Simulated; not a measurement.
# C2H2F2: molecular dynamics, part 2 of 2

The plan is to follow the molecule's vibrations and see whether its bonds hold. The start is relaxed first. Runs: 166 steps of 0.5 fs under a Langevin thermostat at 100 K; 166 steps of 0.5 fs under a Langevin thermostat at 500 K; 40 steps of 3 fs at constant energy, with velocities drawn for 700 K. SMILES of the start: FC=CF.

RKS BLYP/def2-SVP.

### 10 Positions and forces

Positions (Å) and forces (eV/Å):

```xyz
6
time_fs=10.5 T=154 dE=0.2027
F    -0.198   -0.839   -1.469    0.001   -0.127   -1.287
C     0.373   -0.047   -0.561    0.127   -0.965    0.423
C    -0.290    0.203    0.560    0.706    0.754    1.131
F    -1.550   -0.100    0.802   -1.140   -0.319   -0.033
H     1.461    0.071   -0.562    0.209    0.190   -0.532
H     0.232    0.642    1.411    0.097    0.466    0.298
6
time_fs=21.0 T=300 dE=0.0822
F    -0.180   -0.844   -1.465   -0.185    0.169   -0.248
C     0.377   -0.019   -0.558   -0.367   -0.454    1.028
C    -0.265    0.251    0.617   -0.583   -0.412   -1.403
F    -1.571   -0.149    0.773    0.919    0.196    0.170
H     1.412    0.241   -0.813    0.114    0.251    0.219
H     0.148    0.832    1.439    0.101    0.251    0.235
6
time_fs=31.0 T=204 dE=0.1593
F    -0.171   -0.840   -1.470    0.434    0.513    0.786
C     0.376   -0.025   -0.510   -0.420    0.147   -0.568
C    -0.276    0.299    0.620   -1.611   -1.105   -1.417
F    -1.554   -0.191    0.749    0.623    0.183    0.609
H     1.259    0.528   -0.831    0.610   -0.210   -0.063
H     0.028    1.011    1.365    0.365    0.472    0.654
6
time_fs=41.5 T=228 dE=0.1306
F    -0.146   -0.815   -1.440    0.121   -0.435   -0.344
C     0.363    0.002   -0.507    0.149    0.459   -0.538
C    -0.357    0.326    0.566    1.171    0.062   -0.820
F    -1.521   -0.225    0.750   -2.107   -0.756    0.755
H     1.294    0.507   -0.776    0.363   -0.063   -0.027
H    -0.026    1.047    1.280    0.303    0.733    0.974
6
time_fs=52.0 T=186 dE=0.1543
F    -0.117   -0.810   -1.430    0.113   -0.379   -0.652
C     0.376    0.073   -0.559   -0.729   -0.186    0.978
C    -0.373    0.389    0.522   -0.850   -1.531   -0.315
F    -1.561   -0.285    0.787    0.953    0.885   -0.512
H     1.427    0.342   -0.696    0.109    0.430   -0.201
H    -0.089    1.033    1.326    0.404    0.781    0.702
6
time_fs=62.0 T=248 dE=0.1358
F    -0.089   -0.820   -1.457    0.609    0.805    0.444
C     0.357    0.131   -0.561   -1.448   -1.202    0.316
C    -0.409    0.391    0.534   -0.324   -1.675   -1.286
F    -1.568   -0.307    0.803    0.875    0.782   -0.389
H     1.377    0.495   -0.727   -0.021    0.278   -0.159
H    -0.109    1.057    1.302    0.309    1.012    1.074
6
time_fs=72.5 T=254 dE=0.1425
F    -0.042   -0.812   -1.476   -0.164   -0.290   -0.074
C     0.257    0.118   -0.557    0.690    0.657   -0.716
C    -0.455    0.351    0.545    0.587   -0.105   -1.263
F    -1.557   -0.287    0.808   -1.856   -1.305    0.760
H     1.062    0.807   -0.865    0.209   -0.239    0.173
H    -0.219    1.130    1.217    0.534    1.282    1.120
6
time_fs=83.0 T=243 dE=0.1425
F     0.001   -0.815   -1.495   -0.284   -0.379   -0.069
C     0.207    0.144   -0.595    0.241    0.985    0.316
C    -0.474    0.373    0.545   -1.284   -1.598   -1.640
F    -1.618   -0.314    0.849    0.721    0.172    0.318
H     0.942    0.907   -0.898    0.394   -0.248    0.023
H    -0.253    1.222    1.140    0.213    1.068    1.052
```

On run 2: Against a set 500 K the second half averages 244 K with a spread of 68 K; 21 meV/atom has gone into potential energy, and a thermostat that acts over some 1000 fs has not made it up in 83 fs. The bonds all hold.

### 11 Run 3

40 steps of 3 fs at constant energy, with velocities drawn for 700 K, from the relaxed start.

Input file input.yaml:

```yaml
crystal:
  periodic: [false, false, false]
  atoms:
    - { symbol: F, position_ang: [-0.206698, -0.832222, -1.529295] }
    - { symbol: C, position_ang: [0.38252, -0.154441, -0.524803] }
    - { symbol: C, position_ang: [-0.262858, 0.211868, 0.595991] }
    - { symbol: F, position_ang: [-1.562003, -0.0631, 0.824497] }
    - { symbol: H, position_ang: [1.444916, 0.081071, -0.690186] }
    - { symbol: H, position_ang: [0.239023, 0.765724, 1.403996] }
basis:
  gaussian: { orbitals: def2-SVP }
hamiltonian:
  xc: blyp
md:
  timestep: 3.0
  n_steps: 40
  ensemble: nve
  temperature: 700.0
  initial_velocities: maxwell_boltzmann
  seed: 497091
scf:
  lower_state_search: "off"
```

On the command line:

```console
> dft run input.yaml --threads 1 --pin off --max-ram 2048MiB --backend cpu --events-out ev --progress --plain --runs-dir out
```

Standard output, shortened:

```text
Warning: RAYON_NUM_THREADS=1 ignored (pool sized by the plan → 1); use --threads N
[...]
Functional definition: BLYP
[...]
728 factors; their error is unknown
[...]
mean field -7531.85833631 eV, -276.7906885824 hartree, gradient 1.1e-6 eV, S^2 0.000000; 0 other end points of the search recorded, 0 dependent functions left out
[...]
reference -7531.85853115 eV, -276.7906957427 hartree; 16, 16 occupied and 50, 50 virtual orbitals, 728 factors
md step     0: t =     0.00 fs  T =   700.0 K  F+E_penalty+E_count = -7531.85833631 eV  E_kin = 0.361928 eV  conserved = -7531.49640831 eV  (16 SCF iters)
[...]
md step    10: t =    30.00 fs  T =   243.0 K  F+E_penalty+E_count = -7526.12963630 eV  E_kin = 0.125629 eV  conserved = -7526.00400752 eV  (24 SCF iters)
[...]
md step    20: t =    60.00 fs  T = 95339.7 K  F+E_penalty+E_count = -7522.55855767 eV  E_kin = 49.294459 eV  conserved = -7473.26409827 eV  (31 SCF iters)
[...]
md step    40: t =   120.00 fs  T = 96022.5 K  F+E_penalty+E_count = -7522.07154570 eV  E_kin = 49.647498 eV  conserved = -7472.42404758 eV  (34 SCF iters)
Total energy: -7522.07193203 eV, -276.4310448586 hartree
Atom 0 at     0.027734    -1.276422    -2.416497 Å, force    -1.895978     0.805940     2.653447 eV/Å
Atom 1 at    -0.711914    -0.793621    -1.140671 Å, force    -4.147396    -6.888650    -9.915028 eV/Å
Atom 2 at    -2.087554    -1.179769    -0.906099 Å, force     2.771218     1.178945     0.739113 eV/Å
Atom 3 at    -1.593004    -0.574298     0.390397 Å, force    -2.860724    -0.152297     2.655313 eV/Å
Atom 4 at    -0.050279    -0.265992    -0.736963 Å, force     6.132880     5.056061     3.867154 eV/Å
Atom 5 at    32.683435    43.318328    51.591066 Å, force     0.000000    -0.000000    -0.000000 eV/Å
Dipole moment:     0.765550     0.872260     0.923689 e Å
Checks for a lower state left out: stability, starts, cluster_reference, orbital_swaps, neighbouring_geometries, increment
```

Wall time 25 s (1 thread of Intel Xeon Platinum 8488C (Sapphire Rapids), shared host); peak memory 0.14 GiB.

### 12 Frames and traces

The trajectory, every 2 steps (energies from step 0):

```csv
time (fs),T (K),potential energy change (meV/atom),total energy change (meV/atom)
0.0,700,0.0,0.00
6.0,326,116.7,84.39
12.0,1293,225.3,276.39
18.0,2327,780.2,920.40
24.0,527,923.4,908.51
30.0,243,954.8,915.40
36.0,2688,751.3,922.63
42.0,12837,978.1,2023.96
48.0,96573,1462.1,9723.76
54.0,96367,1459.5,9703.37
60.0,95340,1550.0,9705.39
66.0,95660,1525.2,9708.20
72.0,96740,1442.8,9718.90
78.0,98039,1306.6,9694.59
84.0,96651,1466.7,9735.12
90.0,95661,1570.0,9753.05
96.0,95323,1571.6,9725.56
102.0,93771,1710.0,9730.21
108.0,95312,1568.8,9721.89
114.0,95323,1624.4,9778.42
120.0,96023,1631.1,9845.39
```

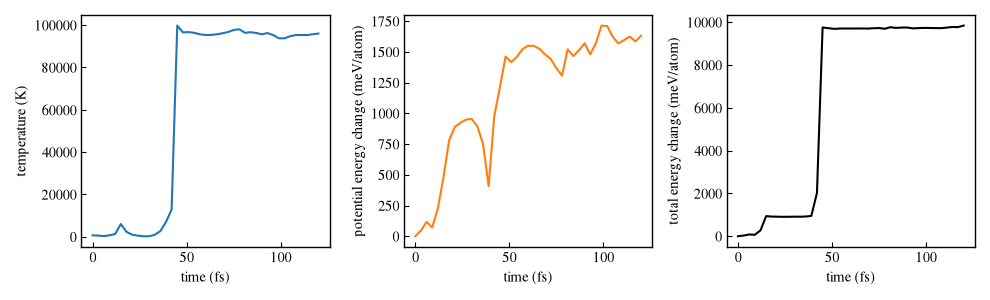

Traces against time; each panel has its own scale.

Bonds that form or break, judged by distance (formed within 1.15 times the sum of covalent radii and held on average over 12 fs, broken when stretched by half; pairs already stretched at the start don't count as bonds):

```csv
time (fs),bond,event
15.0,C3–H6,breaks
```

On run 3: The run blows up, reaching 99814 K, so it describes no real motion.

### 13 Results

The summary covers parts 1 to 2.

| quantity | value |
| --- | --- |
| relaxation of the start | 5 moves, 0.199 eV lower |
| run 1: length | 166 steps of 0.5 fs |
| run 1: temperature, first and last step | 83 and 129 K |
| run 1: temperature, second half | mean 100 K, from 71 to 135 K |
| run 1: potential energy, second half | +8 meV/atom from this run's first step |
| run 1: bonds formed or broken | 0 |
| run 2: length | 166 steps of 0.5 fs |
| run 2: temperature, first and last step | 417 and 243 K |
| run 2: temperature, second half | mean 244 K, from 96 to 358 K |
| run 2: potential energy, second half | +21 meV/atom from this run's first step |
| run 2: bonds formed or broken | 0 |
| run 3: length | 40 steps of 3 fs |
| run 3: temperature, first and last step | 700 and 96023 K |
| run 3: temperature, second half | mean 95788 K, from 93771 to 98039 K |
| run 3: potential energy, second half | +1543 meV/atom from this run's first step |
| run 3: largest change of the total energy | 9845.39 meV/atom |
| run 3: bonds formed or broken | 1 |

What this shows: Mean temperatures of the second halves: 100 K, 244 K, none that means anything (unstable run). Bonds changed in run 3 (an artefact of the unstable or too long step). 120 fs on 6 atoms is far too short and small for converged averages. The nuclei move classically, without zero-point motion, which matters most for hydrogen.
